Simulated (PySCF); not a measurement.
Excited-state calculation of C$_{6}$H$_{8}$

C$_{6}$H$_{8}$, SMILES C=C1CC(=C)C1, computed with TDA PBE0/def2-SVPD, vertical, gas phase, core orbitals frozen in the response (PySCF 2.14.0).

The geometry comes from this level: GFN2-xTB, MD frame at 7600.5 fs, 600 K.

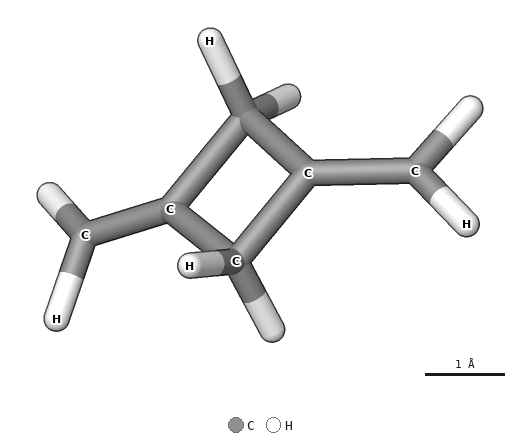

*The input geometry (stick view, seen at a tilt).*

Input
```
{"job": {"kind": "uv", "xc": "PBE0", "basis": "def2-SVPD", "nstates": 4, "ntriplets": 0, "tda": true}, "charge": 0, "multiplicity": 1}
C     -0.502767     6.367890     1.956894
C      0.442168     6.155430     2.852242
C      0.565210     6.366661     4.379097
C      1.892210     5.755179     4.321792
C      2.544778     4.983831     5.258836
C      1.857614     5.560351     2.831751
H     -1.484594     6.738226     2.434070
H     -0.519173     6.076238     0.899912
H      0.578047     7.460287     4.634850
H     -0.113718     5.701921     4.866370
H      3.383271     4.244265     5.025963
H      2.432329     4.970948     6.400360
H      2.026014     4.591224     2.515179
H      2.605626     6.193799     2.273707
```

The first line tells a small driver script what to run in PySCF; the rest is the geometry in Å.

Run on 1 CPU thread, shared host.

Command:
```bash
OMP_NUM_THREADS=1 python <driver script> task.json out
```

The program's output
```
coarse grid: 11480 points
cycle   1  E = -232.8313493807  dE =  6.479e-01  |g| = 3.298e-01  |ddm| = 5.975e+00
cycle   2  E = -232.8344090442  dE = -3.060e-03  |g| = 3.235e-01  |ddm| = 1.626e+00
cycle   3  E = -232.8641450071  dE = -2.974e-02  |g| = 2.164e-02  |ddm| = 6.942e-01
cycle   4  E = -232.8641938437  dE = -4.884e-05  |g| = 1.767e-02  |ddm| = 8.397e-02
cycle   5  E = -232.8642650209  dE = -7.118e-05  |g| = 7.616e-03  |ddm| = 4.152e-02
cycle   6  E = -232.8642791216  dE = -1.410e-05  |g| = 1.401e-03  |ddm| = 1.704e-02
cycle   7  E = -232.8642795795  dE = -4.580e-07  |g| = 2.690e-04  |ddm| = 3.145e-03
final grid: 110224 points
cycle   8  E = -232.9008969054  dE = -2.359e-05  |g| = 6.177e-03  |ddm| = 1.237e-01
cycle   9  E = -232.9008923438  dE =  4.562e-06  |g| = 7.451e-03  |ddm| = 2.853e-02
cycle  10  E = -232.9009069655  dE = -1.462e-05  |g| = 1.838e-03  |ddm| = 1.517e-02
cycle  11  E = -232.9009078422  dE = -8.766e-07  |g| = 1.232e-04  |ddm| = 3.013e-03
cycle  12  E = -232.9009078443  dE = -2.136e-09  |g| = 8.661e-05  |ddm| = 5.239e-04
cycle  13  E = -232.9009078462  dE = -1.888e-09  |g| = 2.292e-05  |ddm| = 1.962e-04
cycle  14  E = -232.9009078463  dE = -1.326e-10  |g| = 5.353e-06  |ddm| = 6.150e-05
```

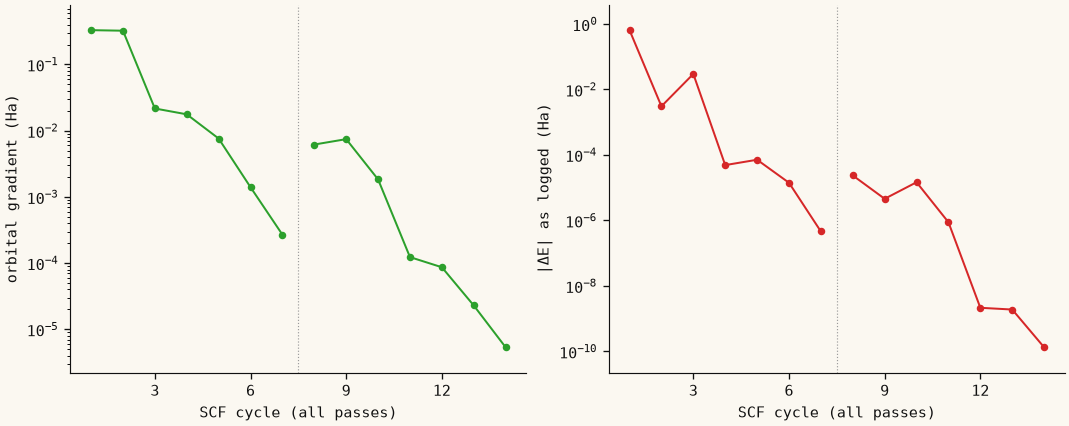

*Convergence of the self-consistent field: orbital gradient and size of the energy change against the SCF cycle. The dotted line marks the change from a coarse to the final integration grid.*

The first 7 cycles use a coarse grid, the final grid takes over at cycle 8, and the field converges after 14 cycles in all.

```
converged SCF energy = -232.9009078463

Static polarisability (au): isotropic 74.624, principal 52.561 66.389 104.922

Singlet excitations
state   eV       nm        f      main configurations
  1   5.7195    216.8   0.02672   H->L 0.82
  2   6.1039    203.1   0.00164   H->L+1 0.52, H-1->L 0.47
  3   6.4846    191.2   0.05028   H->L+2 0.55, H->L+1 0.19, H-1->L 0.17
  4   6.7123    184.7   0.00125   H-2->L 0.93
```

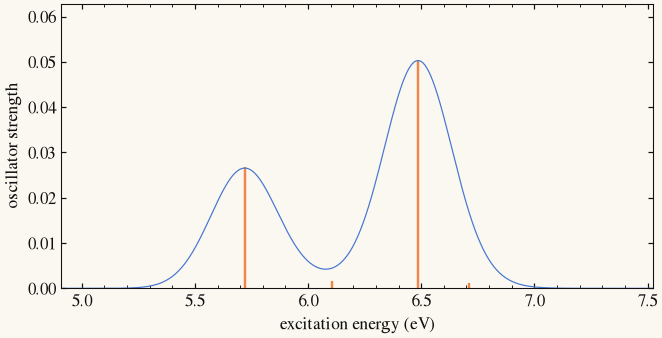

*Computed excitations as sticks (degenerate states added up, dark ones marked on the axis), with a Gaussian envelope of 0.35 eV full width at half maximum, scaled to the tallest.*

Of the 4 states the lowest lies at 5.72 eV (f = 0.027); the strongest line is at 6.48 eV, or 191 nm (f = 0.050).

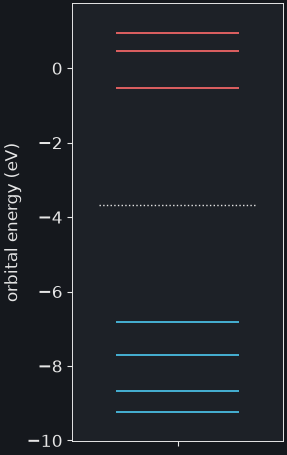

*Orbital energies near the frontier; the dotted line parts filled from empty levels, and levels within 0.02 eV of each other stand side by side.*

Highest filled −6.80 eV, lowest empty −0.53 eV, 6.27 eV apart.

Key numbers

- outcome: converged
- total energy: −232.900908 hartree
- HOMO: −6.80 eV
- LUMO: −0.53 eV
- dipole moment: 0.35 D
- mean polarisability: 74.62 a.u.
- lowest excitation: 5.72 eV
- wall time: 13 s
- peak memory: 0.71 GiB

Hardware: one thread of AMD EPYC 7B13. The machine was shared with other jobs.
